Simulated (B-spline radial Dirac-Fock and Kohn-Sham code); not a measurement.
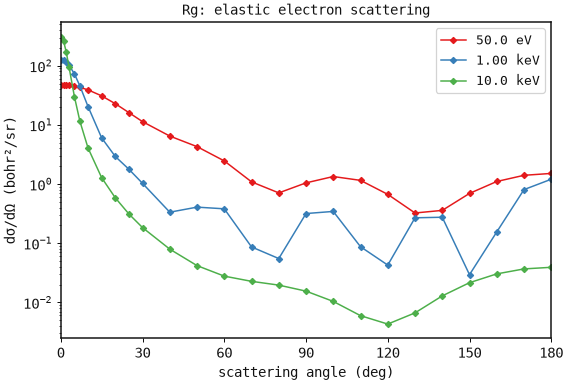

Differential cross section for elastic electron scattering against angle at 50.0 eV, 1.00 keV and 10.0 keV, computed at the marked angles. It refers to neutral Rg. Computed with a B-spline radial atomic code: Dirac partial waves in the static Dirac–Fock field with Furness–McCarthy exchange, no polarisation or absorption.

**What does this calculation give for the integrated and first transport cross sections at 50.0 eV, and for the share scattered backwards?**

41.4 and 14.7 bohr²; 13 % goes into the backward hemisphere.

**Where are the minima at 50.0 eV?**

Near 80° (0.71 bohr²/sr) and 130° (0.32 bohr²/sr), to the spacing of the grid. The model is rough under about 200 eV.

**By what factor does the cross section at 50.0 eV drop from 0° to 180°?**

From 47.5 to 1.5 bohr²/sr, a factor of 31. The model is rough under about 200 eV.
